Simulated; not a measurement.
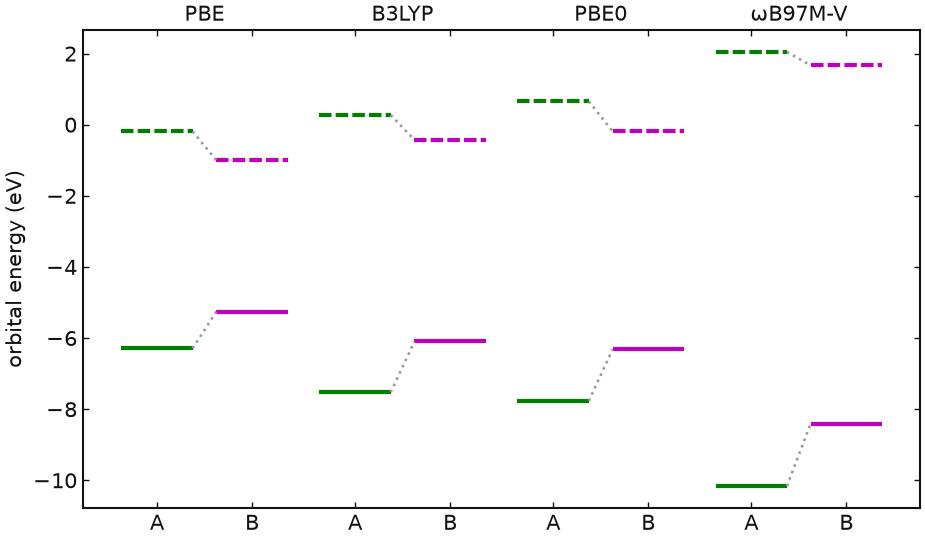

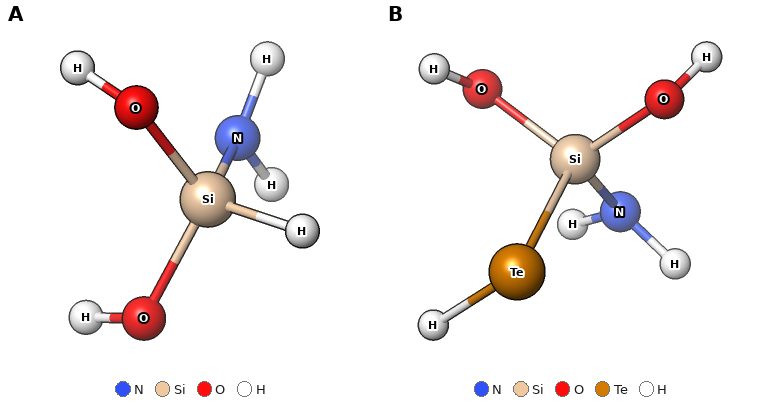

One change: A, SiNH₅O₂ (SMILES N[SiH](O)O), becomes B, SiNH₅TeO₂ (SMILES N[Si](O)(O)[TeH]). H on Si is replaced by TeH. HOMO (solid) and LUMO (dashed) computed in def2-TZVPP at PBE0-D4/def2-TZVP geometries, both minima by their frequencies, gas phase. Empty levels above zero depend strongly on the basis.

**What does the change do to HOMO and LUMO?**

PBE: the HOMO rises by 1.04 eV, the LUMO falls by 0.81 eV, and the separation goes from 6.11 to 4.26 eV. B3LYP: the HOMO rises by 1.43 eV, the LUMO falls by 0.70 eV, and the separation goes from 7.80 to 5.67 eV. PBE0: the HOMO rises by 1.45 eV, the LUMO falls by 0.84 eV, and the separation goes from 8.43 to 6.14 eV. ωB97M-V: the HOMO rises by 1.76 eV, the LUMO falls by 0.38 eV, and the separation goes from 12.21 to 10.08 eV.

**Do the functionals agree on the effect?**

They agree on the direction for both levels; the HOMO shift lies between 1.04 and 1.76 eV and the LUMO shift between −0.84 and −0.38 eV, while the separations themselves differ by up to 6.1 eV between functionals.

Known limits of this run: core potentials past krypton; spin-orbit coupling is left out, and with Te it can shift these values.
